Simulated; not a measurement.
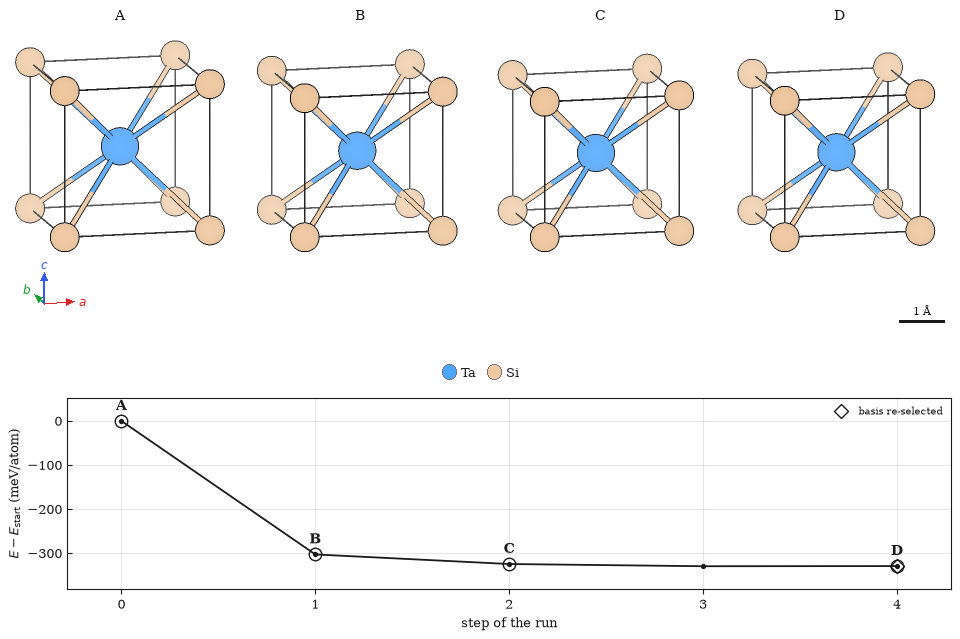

Frames of a relaxation of a crystal of TaSi (a generated structure, set up in Pm-3m) (coarse preliminary run), marked on the history of the run. Style: ball-and-stick. Shown: the cell of the calculation, slightly off an axis.

The calculation used DFT PBE, scalar-relativistic, plane waves, PAW. Settings: plane-wave cutoff 420 eV; k-point mesh 6 × 6 × 6; occupations gaussian; smearing width 0.1 eV; no spin polarisation; cell and atoms relaxed; force threshold 0.04 eV/Å; at most 70 steps.

What happens along the run?

Answer. The atoms keep their places relative to the cell (all moves are under 0.005 Å). The drawn cell changes as follows: a = b = c 3.377 → 3.155 Å (−6.6 %); the volume changes by −18.5 %. Among the contacts that change: Ta–Ta 3.377 → 3.155 Å, Si–Ta 2.925 → 2.732 Å. The space group stays Pm-3m (No. 221). Over 3 accepted moves (4 points after the start) the energy falls by 329 meV per atom. All forces vanish by symmetry, so only the cell relaxes. Pressure: −24.61 GPa at the start and −0.15 GPa at the end. At 1 point the geometry stayed and the basis and grid were re-selected for the new cell (energy shift of 0.3 meV per atom at most each time). Energy changes below include the shifts from bases selected anew. From step 0 to 1: volume −13.9 %, energy −303 meV per atom. From step 1 to 2: volume −7.6 %, energy −21.7 meV per atom. From step 2 to 4: volume +2.4 %, energy −4.7 meV per atom.

```json
{"step": "0", "E − E(0), meV/atom": "0.00", "pressure, GPa": "-24.61", "volume, Å³/atom": "19.256", "note": ""}
{"step": "1", "E − E(0), meV/atom": "-302.64", "pressure, GPa": "-9.12", "volume, Å³/atom": "16.575", "note": ""}
{"step": "2", "E − E(0), meV/atom": "-324.33", "pressure, GPa": "4.60", "volume, Å³/atom": "15.322", "note": ""}
{"step": "3", "E − E(0), meV/atom": "-329.36", "pressure, GPa": "-0.11", "volume, Å³/atom": "15.696", "note": ""}
{"step": "4", "E − E(0), meV/atom": "-329.03", "pressure, GPa": "-0.15", "volume, Å³/atom": "15.696", "note": "same geometry, new basis"}
```

The PBE cell relaxation behind this (2 atoms in its input) needed 3.2 s of wall time on one thread of Arm Neoverse V2, with a peak memory of 0.28 GiB. Command: `dft run input.yaml --threads 1 --pin off --max-ram 2048MiB --backend cpu --events-out ev --progress --plain --runs-dir out`. The host was shared, and the program was a development build.
